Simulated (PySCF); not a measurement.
**C4H11BO2: density, localisation and related maps**

```yaml
atoms:
  - { symbol: O, position_ang: [2.0729, 1.3986, 0.5642] }
  - { symbol: B, position_ang: [2.1990, 0.5847, -0.5335] }
  - { symbol: O, position_ang: [0.4010, -0.2184, -0.6673] }
  - { symbol: C, position_ang: [-0.5915, 0.8074, -0.6784] }
  - { symbol: C, position_ang: [-1.8113, 0.2646, 0.0870] }
  - { symbol: C, position_ang: [-1.4255, -1.1864, 0.3893] }
  - { symbol: C, position_ang: [0.0974, -1.0993, 0.3999] }
  - { symbol: H, position_ang: [2.3004, 0.9827, 1.3949] }
  - { symbol: H, position_ang: [2.1463, 1.1497, -1.5642] }
  - { symbol: H, position_ang: [2.8000, -0.4341, -0.4541] }
  - { symbol: H, position_ang: [-0.8071, 1.0228, -1.7268] }
  - { symbol: H, position_ang: [-0.1825, 1.7060, -0.2061] }
  - { symbol: H, position_ang: [-1.9575, 0.8210, 1.0124] }
  - { symbol: H, position_ang: [-2.7232, 0.3329, -0.5019] }
  - { symbol: H, position_ang: [-1.7518, -1.8458, -0.4152] }
  - { symbol: H, position_ang: [-1.8308, -1.5482, 1.3312] }
  - { symbol: H, position_ang: [0.4524, -0.6869, 1.3545] }
  - { symbol: H, position_ang: [0.6029, -2.0448, 0.2024] }
```

Geometry: GFN2-xTB; at this geometry the atoms fall into two loosely joined parts.

Theory: B3LYP/def2-SVPD, SCF density, gas phase (PySCF).

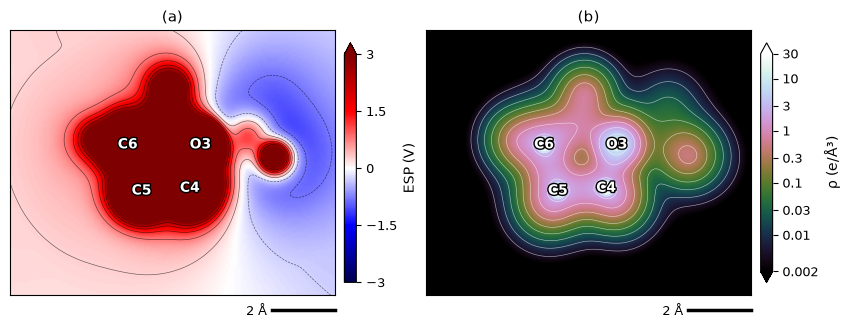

Figure 1. (a) molecular electrostatic potential; (b) electron density on the plane of atoms C4, C5 and C6.

Question: What does the map show?

Answer: Atoms in the plane: O and C.
C–O (1.43 Å): ρ is about 2 e/Å³ halfway, with its minimum of 1.7 e/Å³ about 0.5 Å from C.
C–C (1.54 Å): ρ at the midpoint is about 1.6 e/Å³.
In this plane, outside the dense part of the molecule, the potential is most negative (−1.1 V) near H9, which lies off the plane.

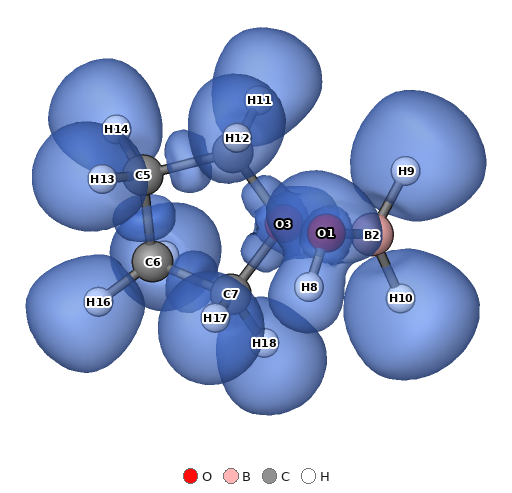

Figure 2. Isosurface of the ELF at 0.75 (blue), seen at a tilt. Core shells and regions of very low density are left out.

Question: Describe the localisation domains.

Answer: At this value the surface marks out three regions between bonded C–C atoms (shared pairs), ten regions around hydrogen nuclei, one region on O in which the atom's valence shell and bonds are merged and one joined region spread over several atoms (H, O), in which their bonds and any lone pairs are merged. Along the contacts the grid gives the following. B–O (1.37 Å): the ELF peaks at about 0.90 between the atoms: a short, strongly polar bond. C–O (1.42 Å): the ELF peaks at about 0.90 between the atoms, as expected for a shared but strongly polarised pair.

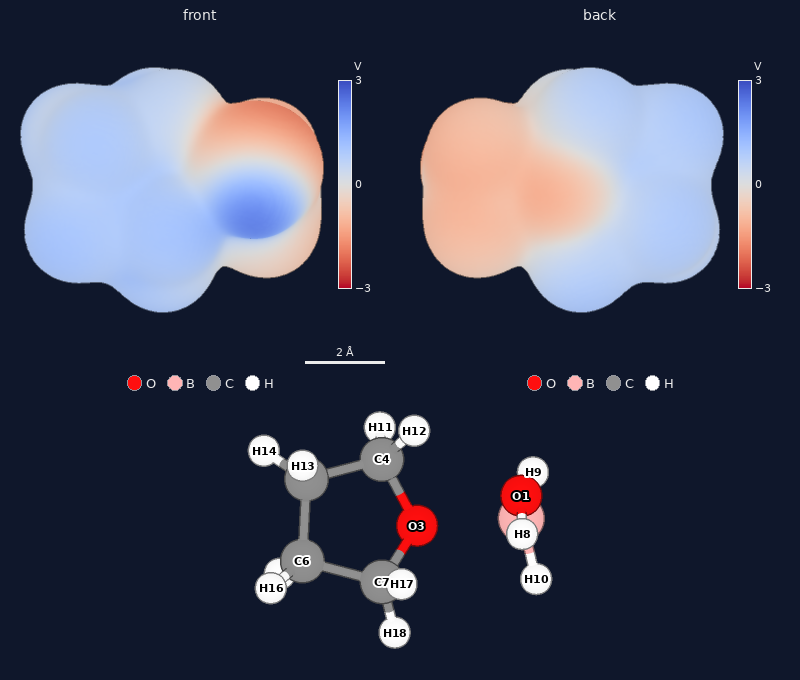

Figure 3. The electrostatic potential painted on the density surface at 0.002 e/bohr³, seen from the front and from behind; the colour scale runs from red (negative) to blue (positive). The bare structure is drawn below in the same view.

Question: Which sites attract a positive test charge, and which a negative one?

Answer: A positive charge is drawn to the negative regions and a negative charge to the positive ones. The most negative region (about −1.7 V) lies over O1, the most positive (about +2.1 V) over H8. O1 is a likely acceptor of a hydrogen bond.

Question: What dipole moment does the calculation give?

Answer: Its dipole moment is 4.13 D.

Cost: the TDDFT B3LYP/def2-SVPD run behind this (18 atoms in its input) took 3 min of wall time on one thread of Intel Xeon at 2.5 GHz, with a peak memory of 0.87 GiB. The host was shared, so the time is rough.
